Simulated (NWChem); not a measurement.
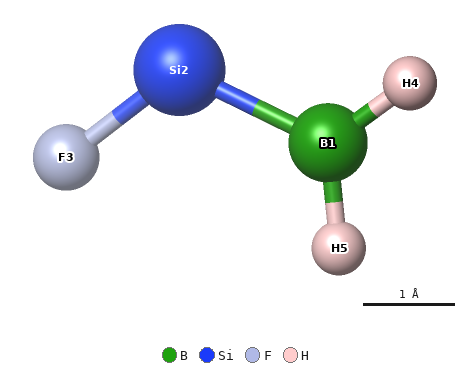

Figure 1. The structure (ball-and-stick view, seen at a tilt; atoms are numbered from 1 in the order of the input).

## BSiH2F: single-point calculation (part 1 of 4)

The run: single-point calculation of BSiH2F, multiplicity 3. Method and program: PW91/pc-0, UKS (NWChem 7.3.0).

The geometry comes from this level: GFN2-xTB.

### The input
```
start mymol
title "BFH2Si PW91"
memory total 2200 mb

geometry units atomic noautosym nocenter noautoz
  B      0.44399115     1.29578520    -0.23457170
  Si    -1.68189405    -1.52589715    -0.55493697
  F     -0.98241192    -4.11228971     1.05626242
  H     -0.00066140     3.15034353    -1.35621865
  H      2.22097622     1.19205814     1.08946491
end

basis spherical
  * library pc-0
end

dft
  xc xperdew91 perdew91
  mult 3
  grid fine
  convergence diis 20
  iterations 200
  mulliken
  print medium
end

task dft energy
```

Run as:
```bash
nwchem mymol.nw > mymol.out
```

### What the program printed
```
Northwest Computational Chemistry Package (NWChem) 7.3.0
             --------------------------------------------------------

           Job information
           ---------------

    nwchem branch   = 7.3.0
    use scalapack   = T
    input           = mymol.nw
    prefix          = mymol.
    data base       = ./mymol.db
    status          = startup
    nproc           =        1

           Memory information
           ------------------

    heap     =     72089598 doubles =      550.0 Mbytes
    stack    =     72089595 doubles =      550.0 Mbytes
    global   =    144179200 doubles =     1100.0 Mbytes (distinct from heap & stack)
    total    =    288358393 doubles =     2200.0 Mbytes
    verify   = yes
    hardfail = no

           Directory information
           ---------------------

  0 permanent = .
  0 scratch   = .

                                NWChem Input Module
                                -------------------

                                    BFH2Si PW91
                                    -----------

                             Geometry "geometry" -> ""
                             -------------------------

 Output coordinates in a.u. (scale by  1.000000000 to convert to a.u.)

  No.       Tag          Charge          X              Y              Z
 ---- ---------------- ---------- -------------- -------------- --------------
    1 B                    5.0000     0.44399115     1.29578520    -0.23457170
    2 Si                  14.0000    -1.68189405    -1.52589715    -0.55493697
    3 F                    9.0000    -0.98241192    -4.11228971     1.05626242
    4 H                    1.0000    -0.00066140     3.15034353    -1.35621865
    5 H                    1.0000     2.22097622     1.19205814     1.08946491

      Atomic Mass
      -----------

      B                 11.009310
      Si                27.976930
      F                 18.998400
      H                  1.007825

 Effective nuclear repulsion energy (a.u.)      80.8302316100

            Nuclear Dipole moment (a.u.)
            ----------------------------
        X                 Y               Z
 ---------------- ---------------- ----------------
   -27.9479534100   -47.5518398200     0.2976319600

            XYZ format geometry
            -------------------
     5
 geometry
 B                     0.23495002     0.68570005    -0.12413001
 Si                   -0.89002007    -0.80747006    -0.29366002
 F                    -0.51987004    -2.17613016     0.55895004
 H                    -0.00035000     1.66709012    -0.71768005
 H                     1.17529009     0.63081005     0.57652004

 ==============================================================================
                                internuclear distances
 ------------------------------------------------------------------------------
       center one      |      center two      | atomic units |       a.u.
 ------------------------------------------------------------------------------
    2 Si               |   1 B                |     3.54738  |     3.54738
    3 F                |   2 Si               |     3.12645  |     3.12645
    4 H                |   1 B                |     2.21251  |     2.21251
    5 H                |   1 B                |     2.21845  |     2.21845
 ------------------------------------------------------------------------------
                         number of included internuclear distances:          4
 ==============================================================================

 ==============================================================================
                                 internuclear angles
 ------------------------------------------------------------------------------
        center 1       |       center 2       |       center 3       |  degrees
 ------------------------------------------------------------------------------
    2 Si               |   1 B                |   4 H                |   120.03
    2 Si               |   1 B                |   5 H                |   119.78
    4 H                |   1 B                |   5 H                |   120.18
    1 B                |   2 Si               |   3 F                |   118.52
 ------------------------------------------------------------------------------
                            number of included internuclear angles:          4
 ==============================================================================

 Summary of "ao basis" -> "" (spherical)
 ------------------------------------------------------------------------------
       Tag                 Description            Shells   Functions and Types
 ---------------- ------------------------------  ------  ---------------------
 *                            pc-0                    on all atoms

  perdew91 is a nonlocal functional; adding pw91lda local functional.

                                 NWChem DFT Module
                                 -----------------

                                    BFH2Si PW91

 **** WARNING Zero Coefficient **** on atom "               B"
 angular momentum value: 0  standard basis set name: "pc-0"
 input line that generated warning:
    51:       0.303730E+03           0.201210E-01           0.000000E+00

 **** WARNING Zero Coefficient **** on atom "               B"
 angular momentum value: 0  standard basis set name: "pc-0"
 input line that generated warning:
    54:       0.263480E+01           0.000000E+00           0.593630E+00

 **** WARNING Zero Coefficient **** on atom "              Si"
 angular momentum value: 0  standard basis set name: "pc-0"
 input line that generated warning:
   193:       0.774300E+04           0.488250E-02           0.000000E+00           0.000000E+00

 **** WARNING Zero Coefficient **** on atom "              Si"
 angular momentum value: 0  standard basis set name: "pc-0"
 input line that generated warning:
   193:       0.774300E+04           0.488250E-02           0.000000E+00           0.000000E+00

 **** WARNING Zero Coefficient **** on atom "              Si"
 angular momentum value: 0  standard basis set name: "pc-0"
 input line that generated warning:
   194:       0.116470E+04           0.367410E-01          -0.291110E-03           0.000000E+00

 **** WARNING Zero Coefficient **** on atom "              Si"
 angular momentum value: 0  standard basis set name: "pc-0"
 input line that generated warning:
   198:       0.437410E+01           0.000000E+00           0.108100E+00           0.105690E+00

 **** WARNING Zero Coefficient **** on atom "              Si"
 angular momentum value: 0  standard basis set name: "pc-0"
 input line that generated warning:
   199:       0.153910E+01           0.000000E+00           0.000000E+00           0.204290E+00

 **** WARNING Zero Coefficient **** on atom "              Si"
 angular momentum value: 0  standard basis set name: "pc-0"
 input line that generated warning:
   199:       0.153910E+01           0.000000E+00           0.000000E+00           0.204290E+00

 **** WARNING Zero Coefficient **** on atom "              Si"
 angular momentum value: 1  standard basis set name: "pc-0"
 input line that generated warning:
   203:       0.960800E+02           0.280350E-01           0.000000E+00

 **** WARNING Zero Coefficient **** on atom "              Si"
 angular momentum value: 1  standard basis set name: "pc-0"
 input line that generated warning:
   207:       0.477800E+00           0.000000E+00           0.310850E+00

 **** WARNING Zero Coefficient **** on atom "               F"
 angular momentum value: 0  standard basis set name: "pc-0"
 input line that generated warning:
   107:       0.103510E+04           0.193510E-01           0.000000E+00

 **** WARNING Zero Coefficient **** on atom "               F"
 angular momentum value: 0  standard basis set name: "pc-0"
 input line that generated warning:
   110:       0.939210E+01           0.000000E+00           0.516810E+00

                      Basis "ao basis" -> "ao basis" (spherical)
                      -----
  [basis functions not shown]

 Summary of "ao basis" -> "ao basis" (spherical)
 ------------------------------------------------------------------------------
       Tag                 Description            Shells   Functions and Types
 ---------------- ------------------------------  ------  ---------------------
 B                            pc-0                   5        9   3s2p
 Si                           pc-0                   7       13   4s3p
 F                            pc-0                   5        9   3s2p
 H                            pc-0                   2        2   2s

 Summary of "ao basis" -> "ao basis" (spherical)
 ------------------------------------------------------------------------------
       Tag                 Description            Shells   Functions and Types
 ---------------- ------------------------------  ------  ---------------------
 B                            pc-0                   5        9   3s2p
 Si                           pc-0                   7       13   4s3p
 F                            pc-0                   5        9   3s2p
 H                            pc-0                   2        2   2s

  Caching 1-el integrals

            General Information
            -------------------
          SCF calculation type: DFT
          Wavefunction type:  spin polarized.
          No. of atoms     :     5
          No. of electrons :    30
           Alpha electrons :    16
            Beta electrons :    14
          Charge           :     0
          Spin multiplicity:     3
          Use of symmetry is: off; symmetry adaption is: off
          Maximum number of iterations: 200
          AO basis - number of functions:    35
                     number of shells:    21
          Convergence on energy requested:  1.00D-06
          Convergence on density requested:  1.00D-05
          Convergence on gradient requested:  5.00D-04

              XC Information
              --------------
                 Perdew 1991   Exchange Functional  1.000
                Perdew 1991 Correlation Functional  1.000 non-local
            Perdew 1991 LDA Correlation Functional  1.000 local

             Grid Information
             ----------------
          Grid used for XC integration:  fine
          Radial quadrature: Mura-Knowles
          Angular quadrature: Lebedev.
          Tag              B.-S. Rad. Rad. Pts. Rad. Cut. Ang. Pts.
          ---              ---------- --------- --------- ---------
          B                   0.85       70           8.0       590
          Si                  1.10      123           9.0       770
          F                   0.50       70          11.0       590
          H                   0.35       60           9.0       590
          Grid pruning is: on
          Number of quadrature shells:   383
          Spatial weights used:  Erf1

          Convergence Information
          -----------------------
          Convergence aids based upon iterative change in
          total energy or number of iterations.
          Levelshifting, if invoked, occurs when the
          HOMO/LUMO gap drops below (HL_TOL):  1.00D-02
          DIIS, if invoked, will attempt to extrapolate
          using up to (NFOCK): 20 stored Fock matrices.

                    Damping( 0%)  Levelshifting(0.5)       DIIS
                  --------------- ------------------- ---------------
          dE  on:    start            ASAP                start
          dE off:    2 iters        200 iters           200 iters

      Screening Tolerance Information
      -------------------------------
          Density screening/tol_rho:  1.00D-10
          AO Gaussian exp screening on grid/accAOfunc:  14
          CD Gaussian exp screening on grid/accCDfunc:  20
          XC Gaussian exp screening on grid/accXCfunc:  20
          Schwarz screening/accCoul:  1.00D-08

      Superposition of Atomic Density Guess
      -------------------------------------

 Sum of atomic energies:        -413.20818834

      Non-variational initial energy
      ------------------------------

 Total energy =    -413.725431
 1-e energy   =    -733.931726
 2-e energy   =     239.376063
 HOMO         =      -0.131349
 LUMO         =      -0.126142

   Time after variat. SCF:      0.1

     ---------------------------------------------
      Total Density - Mulliken Population Analysis
     ---------------------------------------------

    Atom       Charge   Shell Charges
 -----------   ------   -------------------------------------------------------
    1 B    5     5.66   0.61  1.38  1.41  1.01  1.25
    2 Si  14    12.97   2.04  0.15  1.79  1.53  5.82  0.54  1.08
    3 F    9     9.61   0.43  1.56  1.87  2.57  3.17
    4 H    1     0.88   0.56  0.32
    5 H    1     0.89   0.55  0.33

     --------------------------------------------
      Spin Density - Mulliken Population Analysis
     --------------------------------------------

    Atom       Charge   Shell Charges
 -----------   ------   -------------------------------------------------------
    1 B    5     0.76   0.00 -0.00  0.04  0.29  0.44
    2 Si  14     1.10   0.00  0.00 -0.00  0.17  0.01  0.17  0.75
    3 F    9     0.06   0.00 -0.00  0.00  0.04  0.02
    4 H    1     0.02   0.00  0.01
    5 H    1     0.06   0.03  0.03
   Time prior to 1st pass:      0.1

 Grid_pts file          = ./mymol.gridpts.0
 Record size in doubles =  12289        No. of grid_pts per rec  =   3070
 Max. records in memory =    107        Max. recs in file   = *********

           Memory utilization after 1st SCF pass:
           Heap Space remaining (MW):       37.22            37217278
          Stack Space remaining (MW):       72.09            72089100

   convergence    iter        energy       DeltaE   RMS-Dens  Diis-err    time
 ---------------- ----- ----------------- --------- --------- ---------  ------
 d= 0,ls=0.0,diis     1   -414.6653630445 -4.95D+02  2.65D-02  1.80D-01     0.4
                                                     3.02D-02  1.72D-01
 d= 0,ls=0.0,diis     2   -414.0345338875  6.31D-01  1.78D-02  1.55D+00     0.6
                                                     2.26D-02  1.70D+00
 d= 0,ls=0.0,diis     3   -414.7356499811 -7.01D-01  8.93D-03  1.09D-02     0.8
                                                     8.32D-03  9.20D-03
 d= 0,ls=0.0,diis     4   -414.7323617529  3.29D-03  5.68D-03  1.37D-02     1.1
                                                     4.37D-03  9.11D-03
 d= 0,ls=0.0,diis     5   -414.7431686015 -1.08D-02  9.59D-04  5.96D-04     1.3
                                                     7.60D-04  4.47D-04
 d= 0,ls=0.0,diis     6   -414.7435762118 -4.08D-04  9.41D-05  6.95D-06     1.6
                                                     9.59D-05  7.35D-06
 d= 0,ls=0.0,diis     7   -414.7435812797 -5.07D-06  2.49D-05  1.16D-07     1.8
                                                     1.25D-05  4.28D-08
 d= 0,ls=0.0,diis     8   -414.7435813654 -8.57D-08  4.38D-06  1.92D-08     2.1
                                                     5.51D-06  1.99D-08

         Total DFT energy =     -414.743581365440
      One electron energy =     -734.035890815197
           Coulomb energy =      274.498506561813
    Exchange-Corr. energy =      -36.036428722017
 Nuclear repulsion energy =       80.830231609961

 Numeric. integr. density =       29.999999843167

     Total iterative time =      2.0s

                    DFT Final Alpha Molecular Orbital Analysis
                    ------------------------------------------

 Vector    1  Occ=1.000000D+00  E=-6.549255D+01
              MO Center= -8.9D-01, -8.1D-01, -2.9D-01, r^2= 4.7D-03
   Bfn.  Coefficient  Atom+Function         Bfn.  Coefficient  Atom+Function
  ----- ------------  ---------------      ----- ------------  ---------------
    10      1.017349  2 Si s                 11      0.050517  2 Si s

 Vector    2  Occ=1.000000D+00  E=-2.430724D+01
              MO Center= -5.2D-01, -2.2D+00,  5.6D-01, r^2= 1.2D-02
   Bfn.  Coefficient  Atom+Function         Bfn.  Coefficient  Atom+Function
  ----- ------------  ---------------      ----- ------------  ---------------
    24      0.798298  3 F  s                 23      0.253428  3 F  s
    25      0.027375  3 F  s

 Vector    3  Occ=1.000000D+00  E=-6.546528D+00
              MO Center=  2.3D-01,  6.9D-01, -1.2D-01, r^2= 4.1D-02
   Bfn.  Coefficient  Atom+Function         Bfn.  Coefficient  Atom+Function
  ----- ------------  ---------------      ----- ------------  ---------------
     2      0.709843  1 B  s                  1      0.342439  1 B  s
     3      0.045369  1 B  s

 Vector    4  Occ=1.000000D+00  E=-5.139517D+00
              MO Center= -8.9D-01, -8.1D-01, -2.9D-01, r^2= 1.1D-01
   Bfn.  Coefficient  Atom+Function         Bfn.  Coefficient  Atom+Function
  ----- ------------  ---------------      ----- ------------  ---------------
    12      0.949272  2 Si s                 10     -0.267651  2 Si s
    11      0.080375  2 Si s                 13      0.042438  2 Si s
```

The NWChem run behind this (5 atoms in its input) needed 2.6 s on one thread of Intel Xeon Platinum 8581C (Emerald Rapids). The host was shared with other jobs, which can slow a run.
